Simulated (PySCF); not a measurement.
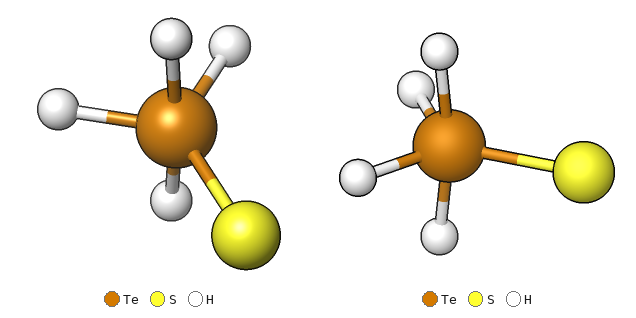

Both panels show the same species.

The geometry was computed by an optimisation with PBE0/def2-TZVP with core potentials.

> Count the atoms of each element.

H4STe, 6 atoms: 4 hydrogen, 1 sulfur and 1 tellurium.

> What is the point group of this geometry?

C2v.

The calculation behind this (6 atoms in its input) took 33 s of wall time on 4 threads (processor not recorded).
